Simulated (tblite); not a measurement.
```xyz
19
charge 0, multiplicity 1
O     2.1394   -0.8780    1.3238
S     1.5631    0.1475    0.5129
O     0.9924    1.2788    1.1913
O     2.7258    0.7476   -0.4586
C     0.4561   -0.5118   -0.7449
C    -0.4564   -1.4870   -0.0277
C    -1.2628   -0.6899    0.9994
Si   -1.5521    1.0071    0.1787
C    -0.3208    0.6812   -1.2467
H     3.1336    1.5268   -0.0759
H     1.1171   -0.9778   -1.4742
H    -1.1243   -1.9555   -0.7554
H     0.1385   -2.2674    0.4508
H    -0.6659   -0.5636    1.9002
H    -2.1678   -1.2261    1.2783
H    -1.3616    2.2020    0.9813
H    -2.9036    1.0274   -0.4161
H    -0.8170    0.4383   -2.1864
H     0.3564    1.5095   -1.4382
```

What structure does this define?

The molecule is C₄H₁₀O₃SSi. As SMILES it reads `O=S(=O)(O)[C@H]1CC[SiH2]C1`. Independent rings (smallest set): 1 of 5 members. Among its groups: Si–H bond. This geometry has C1 symmetry. Coordination, clear cases only: 1 S tetrahedral; 1 O bent; 4 C tetrahedral.

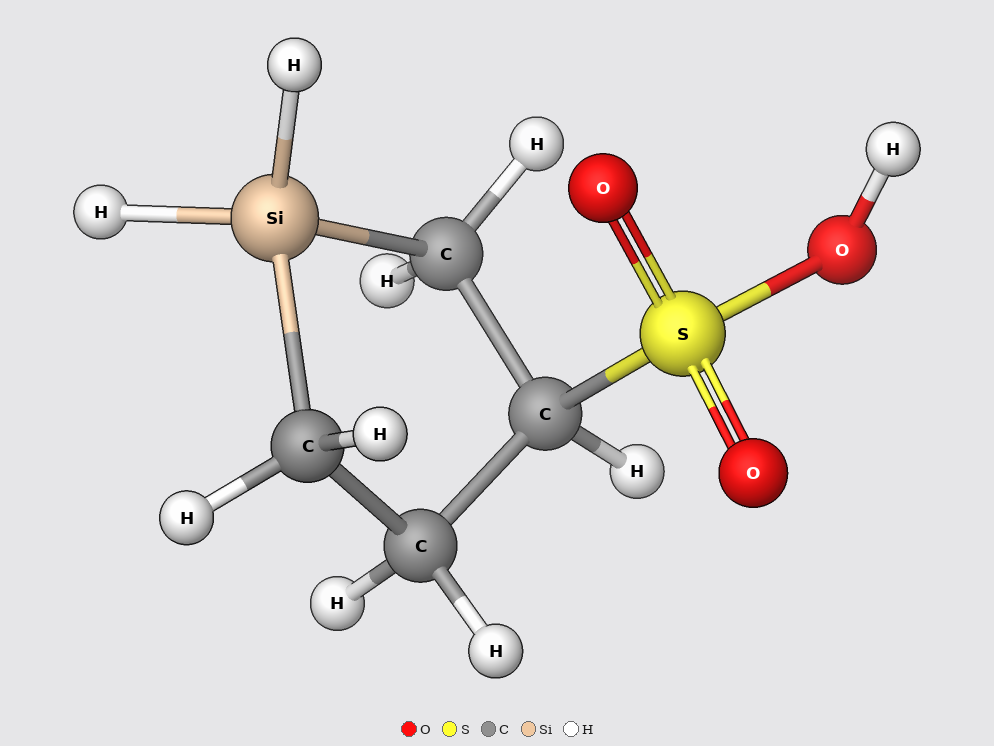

Source: calculation with tblite.

Run time: the GFN2-xTB harmonic vibrations run behind this (19 atoms in its input) took 1.5 s on one thread of Arm Neoverse N1, with a peak memory of 0.18 GiB. The host was shared with other jobs, which can slow a run.
